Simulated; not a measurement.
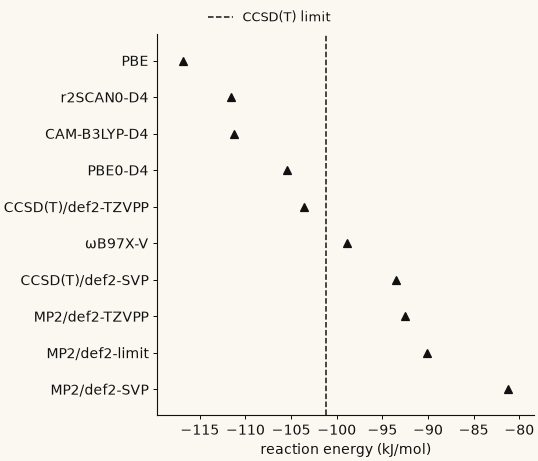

Electronic reaction energy of GaH₂OBr ([OH][GaH][Br]) + H ([H]) [doublet] → GaHOBr ([OH][Ga][Br]) [doublet] + H₂ ([H][H]) (SMILES in brackets) at several levels (functionals in def2-TZVPP unless a basis is named), isolated molecules at PBE0-D4 triple-zeta geometries, minima by their frequencies, no zero-point or thermal terms. The line is frozen-core CCSD(T) at the basis limit (MP2 extrapolated from triple and quadruple zeta, plus CCSD(T) less MP2 in a smaller set). No dispersion term is added to PBE. The distance of CCSD(T)/def2-TZVPP, CCSD(T)/def2-SVP, MP2/def2-TZVPP and MP2/def2-SVP to the limit includes basis error.

Q: Which level comes closest to the line (CCSD(T) limit), and which misses most?

A: Closest ωB97X-V (−98.9 kJ/mol), against −101.1 kJ/mol; farthest MP2/def2-SVP (−81.2 kJ/mol).

Q: Give the values.

A:
```tsv
level	kJ/mol	less CCSD(T) limit
PBE	−116.8	−15.7
r2SCAN0-D4	−111.6	−10.5
CAM-B3LYP-D4	−111.3	−10.2
PBE0-D4	−105.4	−4.3
CCSD(T)/def2-TZVPP	−103.6	−2.4
ωB97X-V	−98.9	2.3
CCSD(T)/def2-SVP	−93.5	7.6
MP2/def2-TZVPP	−92.5	8.6
MP2/def2-limit	−90.1	11.0
MP2/def2-SVP	−81.2	19.9
CCSD(T) limit	−101.1	0.0
```

Note: no scalar relativity up to krypton; outer-core shells are correlated without core-valence functions, which makes the correlated values less sure.
